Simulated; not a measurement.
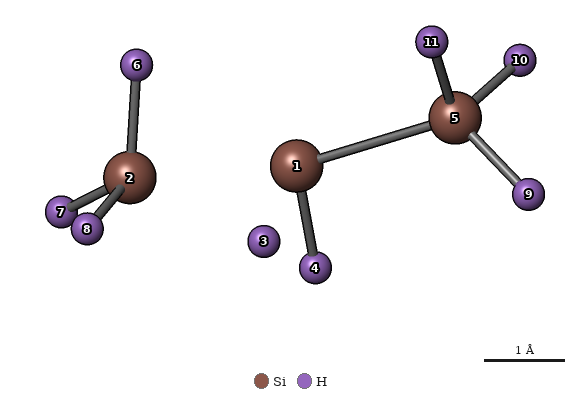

Si$_{3}$H$_{8}$, before the constrained relaxation. A ball-and-stick model, seen from a free direction.

The reaction that was planned forms Si2–H3 and breaks Si1–Si2, Si1–H3 (atoms numbered from 1 in input order).

All numbers below come from RKS PBE0-D4/def2-SVP.

The input:
```yaml
crystal:
  periodic: [false, false, false]
  atoms:
    - {symbol: Si, position_ang: [-0.718400, -0.406800, 0.695200]}
    - {symbol: Si, position_ang: [1.335700, -1.605300, -0.341800]}
    - {symbol: H, position_ang: [-0.037300, -0.547300, -1.048100]}
    - {symbol: H, position_ang: [-1.986100, -1.032700, 0.242100]}
    - {symbol: Si, position_ang: [-0.951400, 1.851900, 0.378100]}
    - {symbol: H, position_ang: [2.250300, -0.810800, 0.463300]}
    - {symbol: H, position_ang: [0.925800, -2.915200, 0.138200]}
    - {symbol: H, position_ang: [2.039600, -1.851900, -1.618900]}
    - {symbol: H, position_ang: [-1.628100, 2.433900, -0.789900]}
    - {symbol: H, position_ang: [-1.628800, 2.450500, 1.537100]}
    - {symbol: H, position_ang: [0.398800, 2.433800, 0.344800]}
basis:
  gaussian: {orbitals: def2-SVP}
hamiltonian: {xc: pbe0, dispersion: d4}
relax: {f_tol: 0.08, max_steps: 120, escape_saddle: false, constraints: [{distance: [1, 2]}, {distance: [0, 1]}, {distance: [0, 2]}]}
```

Question: What does the optimiser find from here?

Answer: The atom that moves furthest after the best rigid fit is H8 (0.44 Å). Largest moves by element: H 0.44 Å, Si 0.17 Å. Among the contacts that change: Si1–Si5 2.293 → 2.358 Å, Si2–H6 1.455 → 1.489 Å, Si5–H10 1.470 → 1.503 Å, Si1–H4 1.485 → 1.514 Å. Bond angles that change, for instance: Si1–Si5–H9 123.1° → 115.5°, H6–Si2–H7 119.1° → 114.1°, H9–Si5–H11 104.4° → 108.9°. The optimiser took 5 steps. The run took about 20 core-seconds on a shared host.

The structure at the end:

```xyz
11

Si   -0.8169   -0.4829    0.8038
Si    1.2918   -1.5600   -0.2567
H    -0.0107   -0.3730   -0.8875
H    -1.9826   -1.0694    0.0360
Si   -0.8974    1.8330    0.3697
H     2.3527   -0.8453    0.5053
H     1.0672   -2.9680    0.1866
H     1.6849   -1.6121   -1.7006
H    -1.5934    2.2273   -0.8943
H    -1.6053    2.5092    1.5096
H     0.5097    2.3412    0.3283
```

After the run, drawn alike:

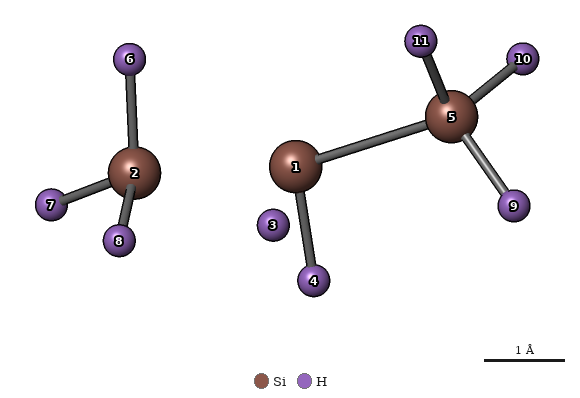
